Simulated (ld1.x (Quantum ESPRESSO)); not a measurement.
Run report: Pr, pseudopotential generation

Praseodymium (Pr, Z = 59), core [Kr] 4d10, reference valence 4f2 5s2 5p6 5d0 6s0 6p0 (an ion of charge +3), valence charge 13. Level asked for: PAW potential, PBEsol, scalar-relativistic, made with ld1.x (Quantum ESPRESSO) 7.5.

The input:
```
 &input
   title='Pr', zed=59., rel=1, dft='PBESOL', iswitch=3,
   config='[Xe] 4f2 5d0 6s0 6p0',
   nld=4, rlderiv=3.00, eminld=-7.0, emaxld=5.0, deld=0.02
 /
 &inputp
   pseudotype=3, lpaw=.true., tm=.true., lloc=-1, rcloc=0.75,
   nlcc=.true., rcore=0.40,
   which_augfun='PSQ', rmatch_augfun_nc=.true.,
   file_pseudopw='Pr.UPF', file_wfcaegen='ae.wfc', file_wfcncgen='nc.wfc', file_beta='beta', file_chi='chi', file_wfcusgen='us.wfc'
 /
8
5S  1  0   2.00   0.00  1.85  1.95  0.0
6S  2  0   0.00   0.00  1.85  1.95  0.0
5P  2  1   6.00   0.00  2.10  2.45  0.0
6P  3  1   0.00   0.00  2.10  2.45  0.0
5D  3  2   0.00   0.00  2.05  2.75  0.0
5D  3  2   0.00  -1.40  2.05  2.75  0.0
4F  4  3   2.00   0.00  0.60  0.80  0.0
4F  4  3   0.00  -1.50  0.60  0.80  0.0
 &test
   configts(1)='4f2 5s2 5p6 5d0 6s0 6p0'
 /
```

Command:
```bash
ld1.x < Pr.in > Pr.out
```

Output:
```
     Program LD1 v.7.5
     --------------------------- All-electron run ----------------------------

     Pr
     scalar relativistic calculation

     atomic number is 59.00
     dft =PBESOL   lsd =0 sic =0 latt =0  beta=0.20 tr2=1.0E-14
     Exchange-correlation= PBESOL
                           (   1   4  10   8   0   0   0)
     mesh =1255 r(mesh) =  99.23220 a.u. xmin = -7.00 dx = 0.01250
     1 Ry =  13.60569312 eV, c = 137.03599908

     n l     nl                  e(Ry)          e(Ha)          e(eV)
     1 0     1S 1( 2.00)     -3074.3472     -1537.1736    -41828.6246
     2 0     2S 1( 2.00)      -496.4903      -248.2451     -6755.0945
     2 1     2P 1( 6.00)      -444.5251      -222.2626     -6048.0722
     3 0     3S 1( 2.00)      -108.9091       -54.4546     -1481.7843
     3 1     3P 1( 6.00)       -92.4538       -46.2269     -1257.8974
     4 0     4S 1( 2.00)       -23.4281       -11.7140      -318.7550
     4 1     4P 1( 6.00)       -18.0394        -9.0197      -245.4380
     3 2     3D 1(10.00)       -69.3393       -34.6696      -943.4086
     5 0     5S 1( 2.00)        -4.8238        -2.4119       -65.6312
     5 1     5P 1( 6.00)        -3.4573        -1.7287       -47.0391
     4 2     4D 1(10.00)       -10.3300        -5.1650      -140.5473
     4 3     4F 1( 2.00)        -2.1932        -1.0966       -29.8405
     5 2     5D 1( 0.00)        -1.7543        -0.8772       -23.8688
     6 0     6S 1( 0.00)        -1.5321        -0.7661       -20.8459
     6 1     6P 1( 0.00)        -1.1859        -0.5929       -16.1344

     final scf error:  8.1E-15 reached in  25 iterations

     Etot =  -18465.006955 Ry,   -9232.503477 Ha, -251229.218139 eV

     Ekin =   19611.341482 Ry,    9805.670741 Ha,  266825.893931 eV
     Encl =  -44684.126047 Ry,  -22342.063023 Ha, -607958.506458 eV
     Eh   =    7030.509808 Ry,    3515.254904 Ha,   95654.958952 eV
     Exc  =    -422.732198 Ry,    -211.366099 Ha,   -5751.564563 eV

     normalization and overlap integrals

     s(1S/1S) =  1.000000  <r> =   0.0241  <r2> =    0.0008  r(max) =   0.0153
     s(2S/2S) =  1.000000  <r> =   0.1031  <r2> =    0.0125  r(max) =   0.0872
     s(2P/2P) =  1.000000  <r> =   0.0906  <r2> =    0.0100  r(max) =   0.0705
     s(3S/3S) =  1.000000  <r> =   0.2725  <r2> =    0.0848  r(max) =   0.2491
     s(3P/3P) =  1.000000  <r> =   0.2706  <r2> =    0.0848  r(max) =   0.2429
     s(4S/4S) =  1.000000  <r> =   0.6215  <r2> =    0.4358  r(max) =   0.5755
     s(4P/4P) =  1.000000  <r> =   0.6579  <r2> =    0.4920  r(max) =   0.6050
     s(3D/3D) =  1.000000  <r> =   0.2476  <r2> =    0.0722  r(max) =   0.2014
     s(5S/5S) =  1.000000  <r> =   1.4671  <r2> =    2.4119  r(max) =   1.3297
     s(5P/5P) =  1.000000  <r> =   1.6769  <r2> =    3.1666  r(max) =   1.4880
     s(4D/4D) =  1.000000  <r> =   0.7231  <r2> =    0.6062  r(max) =   0.6360
     s(4F/4F) =  1.000000  <r> =   1.0123  <r2> =    1.3143  r(max) =   0.6770
     s(5D/5D) =  1.000000  <r> =   2.2922  <r2> =    5.9952  r(max) =   1.9591
     s(6S/6S) =  1.000000  <r> =   3.3226  <r2> =   12.2760  r(max) =   3.1111
     s(6P/6P) =  1.000000  <r> =   3.8802  <r2> =   16.7670  r(max) =   3.6145

     ------------------------ End of All-electron run ------------------------

     --------------------- Generating PAW atomic setup --------------------

      Generating local potential from pseudized AE potential:
      Matching radius rcloc =   0.7500

      Local pseudo, rcloc= 0.758 Estimated cut-off energy=    42.16 Ry

      Computing core charge for nlcc:

       r > 0.40 : true rho core
       r < 0.40 : rho core = a sin(br)/r    a= 100.73  b=   5.64

      Integrated core pseudo-charge :  24.93
      Wfc-us  5S rcutus= 1.959  Estimated cut-off energy=    13.69 Ry
      Wfc-us  6S rcutus= 1.959  Estimated cut-off energy=    25.66 Ry
      Wfc-us  5P rcutus= 2.453  Estimated cut-off energy=    14.12 Ry
      Wfc-us  6P rcutus= 2.453  Estimated cut-off energy=    25.97 Ry
      Wfc-us  5D rcutus= 2.780  Estimated cut-off energy=    15.14 Ry
      Wfc-us  5D rcutus= 2.780  Estimated cut-off energy=    16.77 Ry
      Wfc-us  4F rcutus= 0.796  Estimated cut-off energy=   242.04 Ry
      Wfc-us  4F rcutus= 0.796  Estimated cut-off energy=   243.94 Ry

     Required augmentation: PSQ   radius:    2.750000

     Q pseudized with Bessel functions
     Expected ecutrho=    1596.0375 due to l1=  3   l2=  3

 %%%%%%%%%%%%%%%%%%%%%%%%%%%%%%%%%%%%%%%%%%%%%%%%%%%%%%%%%%%%%%%%%%%%%%%%%%%%%%
     Error in routine new_paw_hamiltonian (1):
     negative rho
 %%%%%%%%%%%%%%%%%%%%%%%%%%%%%%%%%%%%%%%%%%%%%%%%%%%%%%%%%%%%%%%%%%%%%%%%%%%%%%

     stopping ...
```

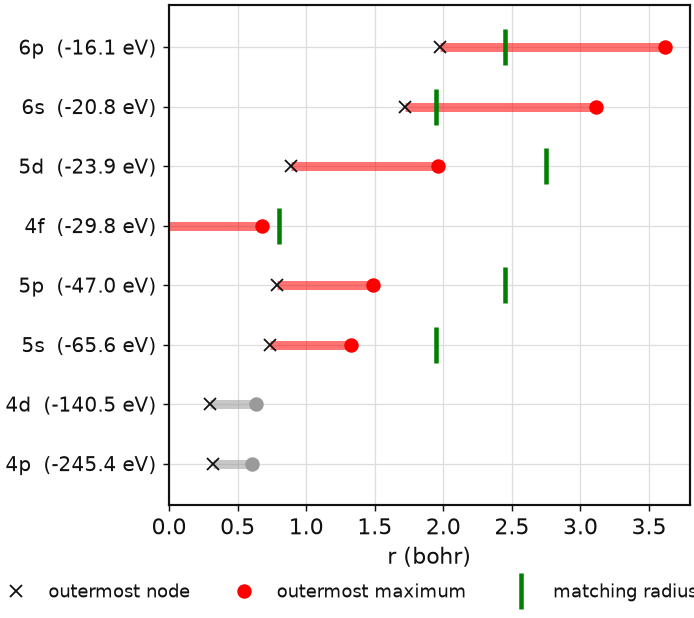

Figure 1. Outer shells of the all-electron reference atom: each bar runs from the outermost node (or the nucleus) to the outermost maximum of u(r); the tick is the radius chosen for the pseudo-wave. Shells without a tick have no pseudo-wave of their own. Levels, nodes and maxima are from ld1.x, scalar-relativistic.

- Radii against the shells: 5s: 1.95 bohr, outside the maximum; 5p: 2.45 bohr, outside the maximum; 4f: 0.80 bohr, outside the maximum; 5d: 2.75 bohr, outside the maximum; 6s: 1.95 bohr, between node and maximum; 6p: 2.45 bohr, between node and maximum.

What the run reported:

| quantity | value |
| --- | --- |
| outcome | ended with an error |
| hardware | 1 CPU thread, shared host |

What went wrong:

The generator stopped with the message “new_paw_hamiltonian: negative rho”. In words: the spherical valence density built from the smooth waves and the augmentation charge turned negative at some radius.

Timing: the run behind this lasted 0.16 s of wall time on one thread (processor not recorded).
